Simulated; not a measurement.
# Calculations on CH9AsGe

## 1. Relaxation

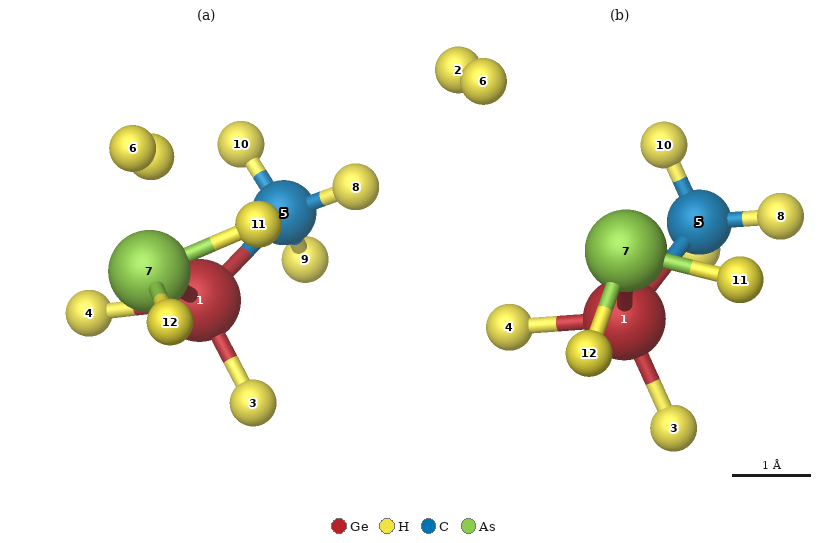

The structure of CH9AsGe (started from a transition state, displaced along its imaginary mode) before (left) and after (right) a relaxation, at one scale.

A ball-and-stick model, seen from a free direction.

Method: RKS PBE0-D4/def2-TZVP. (force threshold 0.005 eV/Å; at most 200 steps)

Question: Summarise the run.

Answer: H2 moves most after the best rigid fit: 1.94 Å. By element the largest moves are H 1.94 Å, As 0.87 Å, Ge 0.43 Å, C 0.41 Å. Among the contacts that change: H2–As7 2.261 → 3.968 Å, Ge1–H2 2.202 → 3.842 Å, H6–As7 2.014 → 3.330 Å, Ge1–As7 2.845 → 2.430 Å. Among the angles between lasting bonds that change: Ge1–As7–H12 139.8° → 93.0°, C5–Ge1–As7 130.2° → 108.8°, H3–Ge1–As7 95.6° → 111.6°. Among other motions, groups turn about Ge1–As7 by about 45°. After 46 accepted moves (50 points after the start) the energy has fallen by 352.8 kJ/mol. Largest force component: 12 eV/Å at the start, 0.0034 eV/Å at the end. The line search rejected the trial steps at points 15, 22, 38, 44 of the run, counted from 0. The forces were under the threshold at step 23 (counted from 0), but the run went on from there. Cost: 100 s on 8 threads of Arm Neoverse V2, on a shared host.

## 2. Relaxation

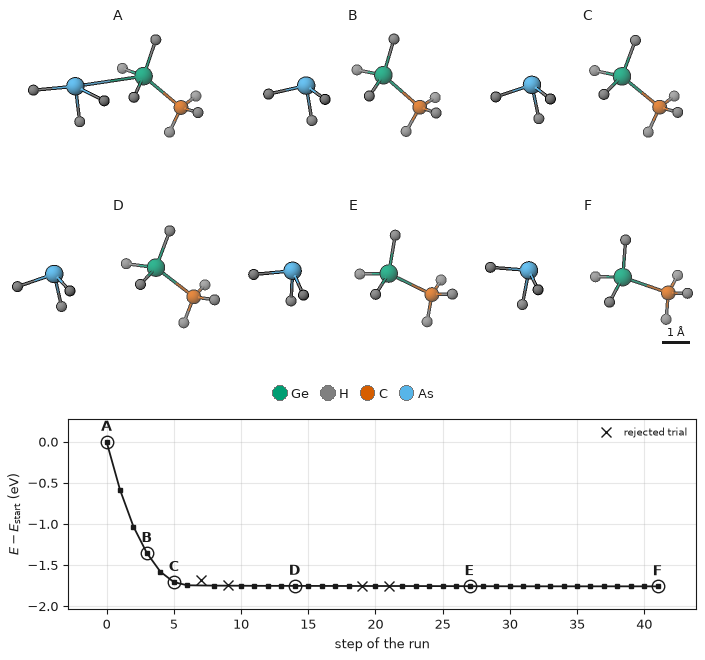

Frames of a relaxation of CH$_{9}$AsGe (started from a transition state, displaced along its imaginary mode), marked on the history of the run. The picture is a ball-and-stick view, seen from a free direction.

The calculation used RKS PBE0-D4/def2-TZVP. Settings: force threshold 0.005 eV/Å; at most 200 steps.

**Describe the path.**

After 37 accepted moves (41 points after the start) the energy has fallen by 1.757 eV. Largest force component: 1.6 eV/Å at the start, 0.0038 eV/Å at the end. The line search rejected the trial steps at points 7, 9, 19, 21 of the run, counted from 0. The forces were under the threshold at step 34 (counted from 0), but the run went on from there. The atom that moves furthest after the best rigid fit is an H atom (1.50 Å). Largest moves by element: H 1.50 Å, C 0.73 Å, As 0.72 Å, Ge 0.57 Å. Some distances before and after: As–H 2.272 → 3.339 Å, As–Ge 2.874 → 3.925 Å, As–H 1.607 → 1.522 Å, Ge–H 1.591 → 1.539 Å. Bonds break, among them: As–Ge (2.87 → 3.92 Å). Among the angles between lasting bonds that change: H–As–H 128.9° → 92.1°, H–Ge–H 131.6° → 108.4°, H–Ge–C 94.9° → 110.1°. From step 0 to 3: an H atom moves most (0.58 Å), energy −1.353 eV. From step 3 to 5: an H atom moves most (0.40 Å), energy −0.352 eV. From step 5 to 14: an H atom moves most (0.42 Å), energy −0.046 eV. From step 14 to 27: an H atom moves most (0.45 Å), energy −0.004 eV. From step 27 to 41: an H atom moves most (0.34 Å), energy −0.002 eV.

```json
{"step": "0", "E − E(0), eV": "0.0000", "largest force component, eV/Å": "1.6303", "note": ""}
{"step": "1", "E − E(0), eV": "-0.5841", "largest force component, eV/Å": "1.4553", "note": ""}
{"step": "2", "E − E(0), eV": "-1.0315", "largest force component, eV/Å": "0.9785", "note": ""}
{"step": "3", "E − E(0), eV": "-1.3533", "largest force component, eV/Å": "0.3783", "note": ""}
{"step": "4", "E − E(0), eV": "-1.5792", "largest force component, eV/Å": "0.2501", "note": ""}
{"step": "5", "E − E(0), eV": "-1.7054", "largest force component, eV/Å": "0.0929", "note": ""}
{"step": "6", "E − E(0), eV": "-1.7443", "largest force component, eV/Å": "0.0338", "note": ""}
{"step": "7", "E − E(0), eV": "-1.6856", "largest force component, eV/Å": "0.6085", "note": "rejected"}
{"step": "8", "E − E(0), eV": "-1.7485", "largest force component, eV/Å": "0.0097", "note": ""}
{"step": "9", "E − E(0), eV": "-1.7384", "largest force component, eV/Å": "0.3113", "note": "rejected"}
{"step": "10", "E − E(0), eV": "-1.7498", "largest force component, eV/Å": "0.0057", "note": ""}
{"step": "12", "E − E(0), eV": "-1.7513", "largest force component, eV/Å": "0.0324", "note": ""}
{"step": "13", "E − E(0), eV": "-1.7515", "largest force component, eV/Å": "0.0273", "note": ""}
{"step": "15", "E − E(0), eV": "-1.7519", "largest force component, eV/Å": "0.0546", "note": ""}
{"step": "17", "E − E(0), eV": "-1.7525", "largest force component, eV/Å": "0.0057", "note": ""}
{"step": "18", "E − E(0), eV": "-1.7528", "largest force component, eV/Å": "0.0165", "note": ""}
{"step": "20", "E − E(0), eV": "-1.7531", "largest force component, eV/Å": "0.0304", "note": ""}
{"step": "21", "E − E(0), eV": "-1.7530", "largest force component, eV/Å": "0.1099", "note": "rejected"}
{"step": "23", "E − E(0), eV": "-1.7537", "largest force component, eV/Å": "0.0260", "note": ""}
{"step": "25", "E − E(0), eV": "-1.7545", "largest force component, eV/Å": "0.0647", "note": ""}
{"step": "26", "E − E(0), eV": "-1.7548", "largest force component, eV/Å": "0.0554", "note": ""}
{"step": "28", "E − E(0), eV": "-1.7556", "largest force component, eV/Å": "0.0653", "note": ""}
{"step": "30", "E − E(0), eV": "-1.7564", "largest force component, eV/Å": "0.0324", "note": ""}
{"step": "31", "E − E(0), eV": "-1.7568", "largest force component, eV/Å": "0.0364", "note": ""}
{"step": "33", "E − E(0), eV": "-1.7570", "largest force component, eV/Å": "0.0329", "note": ""}
{"step": "34", "E − E(0), eV": "-1.7571", "largest force component, eV/Å": "0.0014", "note": ""}
{"step": "36", "E − E(0), eV": "-1.7571", "largest force component, eV/Å": "0.0316", "note": ""}
{"step": "38", "E − E(0), eV": "-1.7572", "largest force component, eV/Å": "0.0043", "note": ""}
{"step": "39", "E − E(0), eV": "-1.7573", "largest force component, eV/Å": "0.0272", "note": ""}
{"step": "41", "E − E(0), eV": "-1.7573", "largest force component, eV/Å": "0.0038", "note": ""}
```

## 3. Reaction

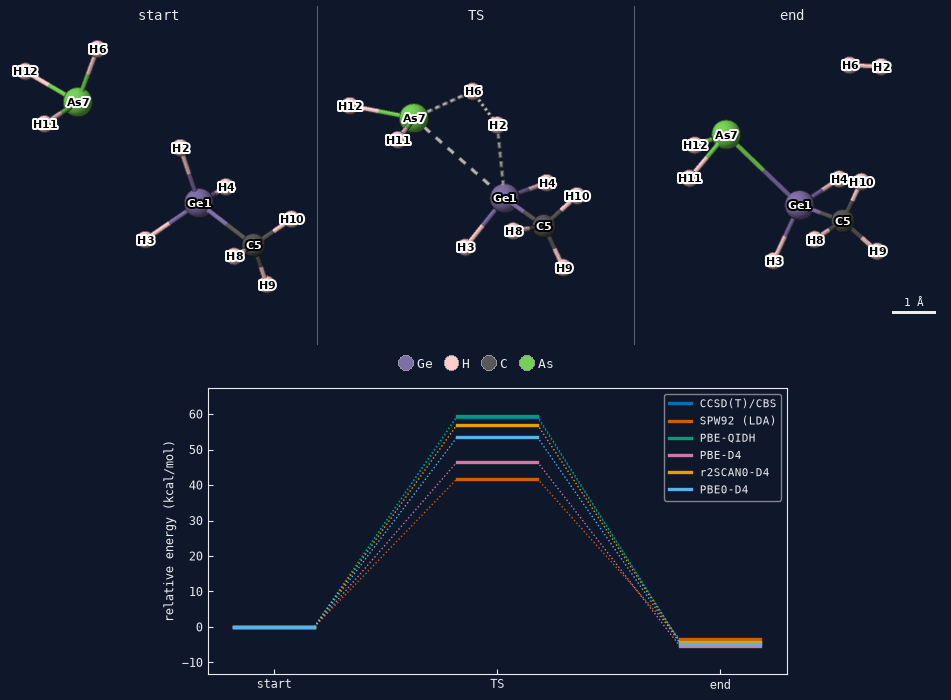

A reaction step of CH9AsGe, with its energy diagram. The picture is a ball-and-stick view, seen from a free direction. Dashed sticks mark bonds that form or break.

Stationary points at PBE0-D4/def2-TZVP, single-point energies with CCSD(T)/CBS, SPW92 (LDA), PBE-QIDH, PBE-D4, r2SCAN0-D4, PBE0-D4 (def2-TZVPP where no basis is named). The energies are electronic, without zero-point or thermal terms, and both ends are the minima reached downhill from the saddle, with any fragments still in contact. CCSD(T)/CBS stands for a frozen-core estimate: MP2 correlation extrapolated from def2-TZVPP and def2-QZVPP, CCSD(T) minus MP2 from the smaller set.

### Describe the step and its energetics.

Counted by bonded pieces, the start holds AsH₃ + CH₆Ge and the end holds CH₇AsGe + H₂. From the start over the saddle to the end, bonds form: Ge1–As7 (3.92 → 2.86 → 2.43 Å), H2–H6 (3.29 → 0.99 → 0.75 Å). Bonds break: Ge1–H2 (1.54 → 1.87 → 3.84 Å), H6–As7 (1.52 → 1.78 → 3.33 Å). The saddle has one imaginary mode, 1191i cm⁻¹. With CCSD(T)/CBS the barrier is 59.1 kcal/mol from the start and 63.4 kcal/mol from the end, and the end lies 4.3 kcal/mol below the start.

```
      level  barrier from the start (kcal/mol)  barrier from the end (kcal/mol)  the end less the start (kcal/mol)
CCSD(T)/CBS                               59.1                             63.4                               −4.3
SPW92 (LDA)                               41.8                             45.2                               −3.4
   PBE-QIDH                               59.5                             63.8                               −4.3
     PBE-D4                               46.5                             52.0                               −5.5
 r2SCAN0-D4                               57.0                             61.3                               −4.3
    PBE0-D4                               53.5                             58.2                               −4.7
```

Against CCSD(T)/CBS, PBE-QIDH comes closest on the barrier from the start (+0.4 kcal/mol) and SPW92 (LDA) misses most (−17.3 kcal/mol).

Limits of the set-up: the start holds two separate molecules, 3.3 Å apart at their closest, whose relative position is a soft coordinate.
